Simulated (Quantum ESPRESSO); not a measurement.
# Band structure of arsenene, 1 layer, rectangular cell

Arsenene, 1 layer, rectangular cell; a = 3.611 Å and b = 6.253 Å in the plane. The bands below were calculated in Quantum ESPRESSO with the PBE functional. Dots are the computed points. Zero is the top of the valence band.

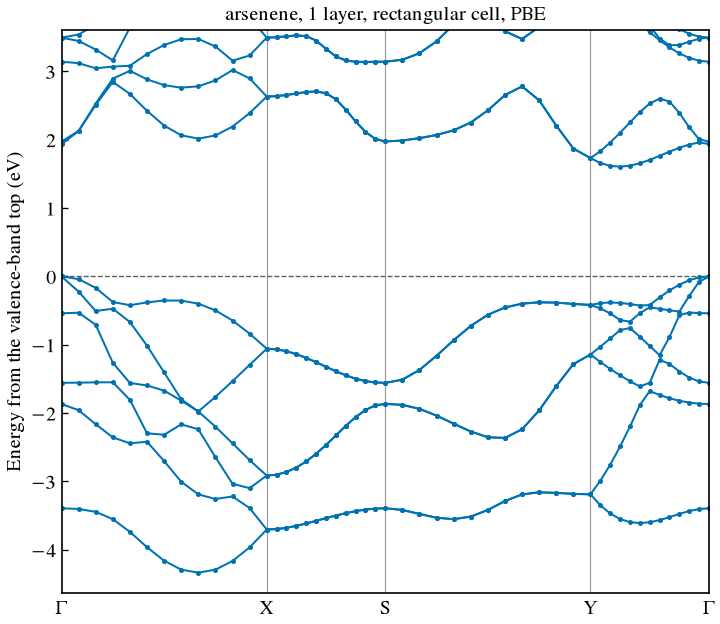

Along this path the valence-band top lies at Γ and the conduction-band bottom between Y and Γ (about 25 % of the way from Y). The gap between them is 1.60 eV and indirect; the smallest vertical gap is 1.93 eV, at Γ. The top valence bands (6 of them) reach down to −4.3 eV. Gaps from PBE tend to fall short of measured ones, often by a third or more. The run leaves out spin–orbit coupling, which splits some of these bands by up to a few tenths of an eV.

| point | highest filled (eV) | lowest empty (eV) | difference (eV) |
| --- | --- | --- | --- |
| Γ | 0.00 | 1.93 | 1.93 |
| X | −1.06 | 2.63 | 3.69 |
| S | −1.56 | 1.97 | 3.53 |
| Y | −0.42 | 1.73 | 2.15 |

Measured cost of this study's runs, whether or not they are used above (Quantum ESPRESSO's pw.x, PBE, As, 4 atoms, cutoff 40 Ry), all on 4 MPI ranks of Arm Neoverse V1, shared host:

| run | k-mesh | wall time |
| --- | --- | --- |
| SCF | 8×6×1 | 21 s |
| bands at fixed density | – | 35 s |

Each time is that of one step. Some steps read the files of earlier runs, which need not all be listed here.

[This study's Quantum ESPRESSO runs used version 7.5.]
